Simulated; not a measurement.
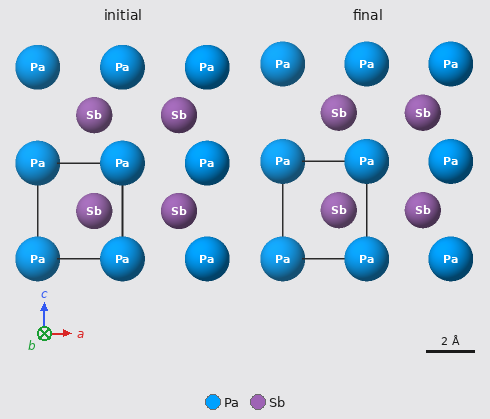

The structure of a crystal of PaSb (built on the WC type) (coarse preliminary run) before (left) and after (right) a relaxation, at one scale.

Style: spheres-only. Shown: the cell of the calculation, repeated 2 × 1 × 2 with one cell outlined, along the b axis.

Case: volume 30.247 Å^3/atom.

These are results of an electronic-structure code, DFT PBEsol, scalar-relativistic, plane waves, PAW, not measurements. (plane-wave cutoff 420 eV; k-point mesh 6 × 6 × 4; occupations gaussian; smearing width 0.05 eV; collinear spin; cell relaxed at fixed volume; force threshold 0.04 eV/Å; at most 40 steps)

> Describe what moved and what it gained.

The atoms keep their places relative to the cell (all moves are under 0.005 Å). The drawn cell changes at constant volume: a = b 4.147 → 4.112 Å (−0.8 %), c 4.061 → 4.131 Å (+1.7 %). Near-neighbour distances that change, for instance: Pa–Sb 3.140 → 3.147 Å. The space group stays P-6m2 (No. 187). The energy falls by 3.5 meV per cell of the calculation in 1 accepted move (2 points after the start). All forces vanish by symmetry, so only the cell relaxes. Pressure: −4.06 GPa at the start and −4.56 GPa at the end. The SCF was repeated once at an unchanged geometry on a basis and grid sized afresh for the cell, which shifted the energy by less than 0.05 meV per cell of the calculation at most.

Limits of the set-up: the k-point mesh is coarse for a cell with partly filled bands.

A run of the PBEsol fixed-volume relaxation behind this (2 atoms in its input) took 12 s on 4 threads of Intel Xeon Platinum 8259CL (Skylake/Cascade Lake), with a peak memory of 0.53 GiB. The command was `dft run input.yaml --threads 4 --pin off --max-ram 4096MiB --backend cpu --events-out ev --progress --plain --runs-dir out`. The host was shared, and the program was a development build.
